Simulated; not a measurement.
# C2H8OSi···HCl: what the fields show

```csv
atom,x (Å),y (Å),z (Å)
Si,-0.7808,0.8906,0.2052
Cl,3.1970,0.2519,0.1525
O,-1.1927,-0.5112,0.9672
C,-0.3131,-1.6114,1.0783
H,-1.9146,1.8210,0.4198
H,0.4400,1.4714,0.8726
H,2.1258,0.8929,0.5281
C,-0.3891,0.6657,-1.6046
H,-0.0324,-2.0090,0.0969
H,-0.8232,-2.3979,1.6356
H,0.6024,-1.3433,1.6176
H,-1.2327,0.2226,-2.1393
H,-0.1700,1.6305,-2.0714
H,0.4833,0.0261,-1.7586
```

Theory: RKS PBE0-D4/def2-mTZVP.

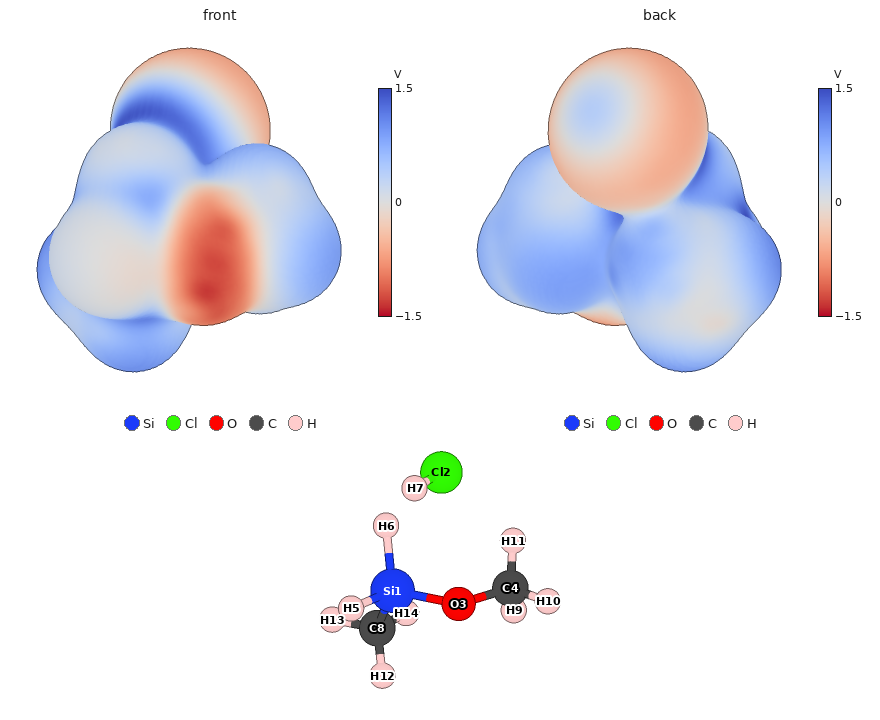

Figure 1. The electrostatic potential painted on the density surface at 0.002 e/bohr³, seen from the front and from behind; the colour scale runs from red (negative) to blue (positive). The bare structure is drawn below in the same view.

Which sites attract a positive test charge, and which a negative one?

Answer. A positive charge is drawn to the negative regions and a negative charge to the positive ones. The most negative region (about −1.2 V) lies over O3, the most positive (about +1.4 V) over Si1 and H7. Cl2 shows a σ-hole: about +0.4 V at the tip opposite its bond, against about −0.5 V on its flanks. O3 is a likely acceptor of a hydrogen bond.

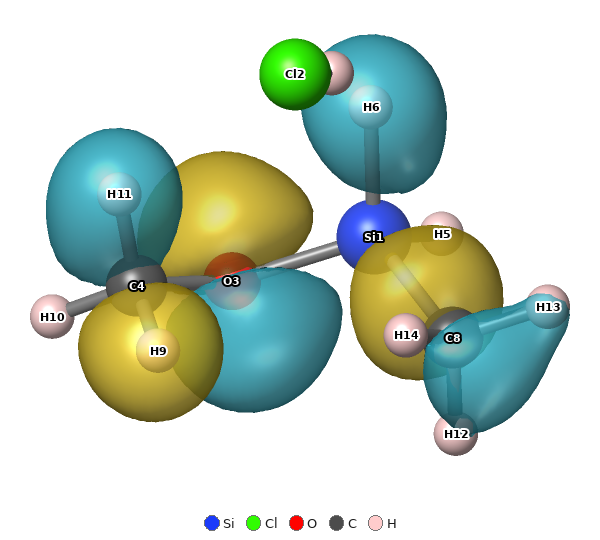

Figure 2. The HOMO at ±0.1 Å⁻³ᐟ² (yellow and cyan are the two phases), seen at an oblique angle.

Where does this orbital lie, and at what energy?

Answer. By Hirshfeld shares it lies mainly on O3 (about 50 %), Si1 (about 10 %), C8 (about 10 %), C4 (about 10 %) and H6 (about 5 %). Its energy is −8.22 eV.

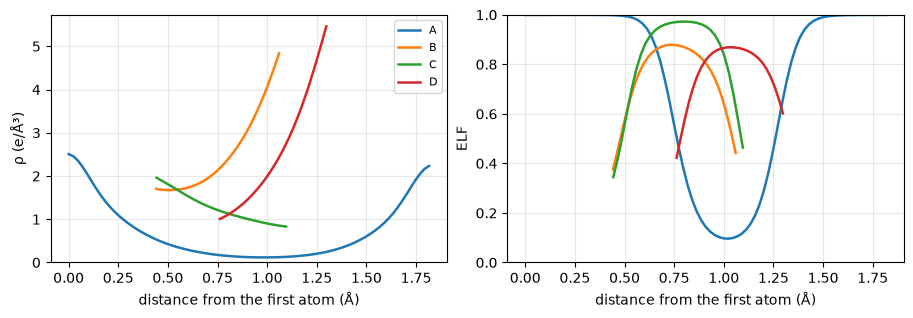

Figure 3. Total electron density and ELF along straight lines between neighbouring atoms. The curves leave out the atomic cores.

Which curve belongs to which contact (C–O, C–Si, H–H and Si–O)? The first atom named is at distance zero.

Answer. Curve A: H6···H7 (1.82 Å): the density falls to about 0.12 e/Å³ on the way; the ELF dips to about 0.10 between them. Curve B: C–O (1.41 Å): the density is about 2 e/Å³ at the midpoint, with its minimum of 1.7 e/Å³ about 0.5 Å from C; the ELF peaks at about 0.90 between the atoms (a polar covalent bond). Curve C: C–Si (1.87 Å): ρ at the midpoint is about 0.97 e/Å³; the ELF peaks at about 1 between the atoms (localised, covalent bonding). Curve D: Si–O (1.65 Å): the density is about 1.2 e/Å³ at the midpoint; the ELF peaks at about 0.85 between the atoms (a shared but strongly polarised pair).

Timing: the PBE0-D4/def2-mTZVP relaxation behind this (14 atoms in its input) took 80 s on 4 threads of Arm Neoverse N1, with a peak memory of 0.38 GiB. Launch command: `dft run input.yaml --threads 4 --pin off --max-ram 5120MiB --backend cpu --events-out ev --progress --plain --runs-dir out`. The host was shared with other jobs. The program was a development build.
